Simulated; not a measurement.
# Work function of Rh(331)

A slab of Rh(331) between vacuum on both sides (PBE, 22 × 10 k-points in the plane). The curve is the electrostatic potential energy of an electron, averaged over planes parallel to the surface; zero is the Fermi level.

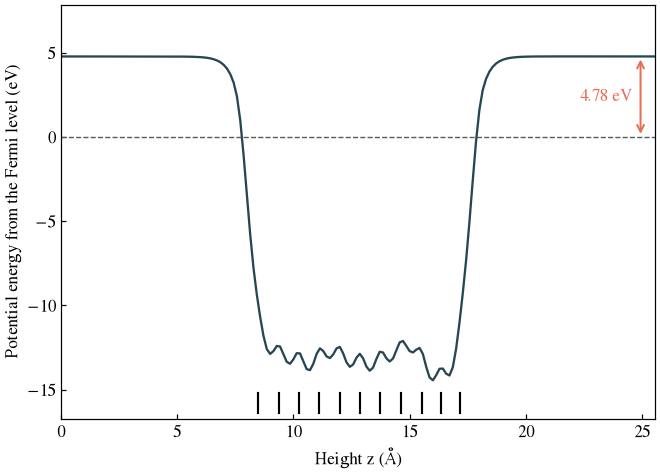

Away from the slab the potential is flat, and its height above the Fermi level is the work function: 4.78 eV on both faces. The ticks at the foot mark the 11 atomic layers, 8.7 Å from the first to the last. Near the lower face the layers keep the bulk's spacing, near the upper one they are relaxed. Near the atoms the curve depends on how their cores are smoothed; only its flat parts count here.

Values given without a source come from calculations.

Run time: 6 min on 4 threads of Arm Neoverse V1, shared host (SCF and DOS, PBE, Rh, 11 atoms, k-mesh 22×10×1, cutoff 420 eV).
